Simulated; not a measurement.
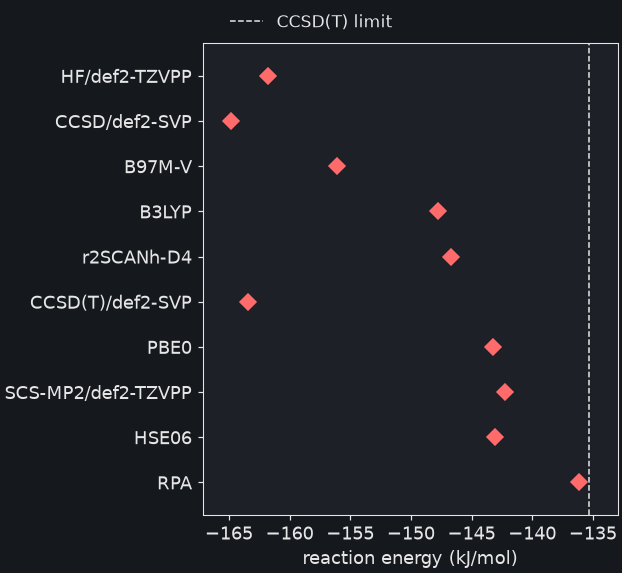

Electronic reaction energy of CH₅BClIn (C[B](Cl)[InH2]) + NH₃ (N) → CH₅BClN (CB(N)Cl) + InH₃ ([InH3]) (SMILES in brackets) at several levels (functionals in def2-TZVPP unless a basis is named), isolated molecules at PBE0-D4 triple-zeta geometries, minima by their frequencies, no zero-point or thermal terms. The line is frozen-core CCSD(T) at the basis limit (MP2 extrapolated from triple and quadruple zeta, plus CCSD(T) less MP2 in a smaller set). RPA holds a correlation term that converges slowly with the basis, so part of the distance to the limit is basis error. No dispersion term is added to B3LYP, PBE0 and HSE06. The distance of CCSD/def2-SVP, CCSD(T)/def2-SVP and SCS-MP2/def2-TZVPP to the limit includes basis error. Core potentials past Kr. The limit lies 4.6 kJ/mol from CCSD(T)/def2-TZVPP, so the line itself is uncertain by a part of that.

### What do zero-point energy and temperature add?

Zero-point change −2.3 kJ/mol; at 298.15 K and 1 bar the CCSD(T) limit plus thermal terms gives an enthalpy of reaction of −141.9 and a free energy of −134.2 kJ/mol (harmonic PBE0-D4 modes, ideal gas).

### Give the values.

```tsv
level	kJ/mol	less CCSD(T) limit
HF/def2-TZVPP	−161.7	−26.4
CCSD/def2-SVP	−164.8	−29.5
B97M-V	−156.1	−20.7
B3LYP	−147.8	−12.4
r2SCANh-D4	−146.7	−11.4
CCSD(T)/def2-SVP	−163.4	−28.1
PBE0	−143.2	−7.9
SCS-MP2/def2-TZVPP	−142.2	−6.9
HSE06	−143.0	−7.7
RPA	−136.2	−0.8
CCSD(T) limit	−135.3	0.0
```

Caveats: outer-core shells are correlated without core-valence functions, which makes the correlated values less sure; spin-orbit coupling is left out, and with In it can shift these values.
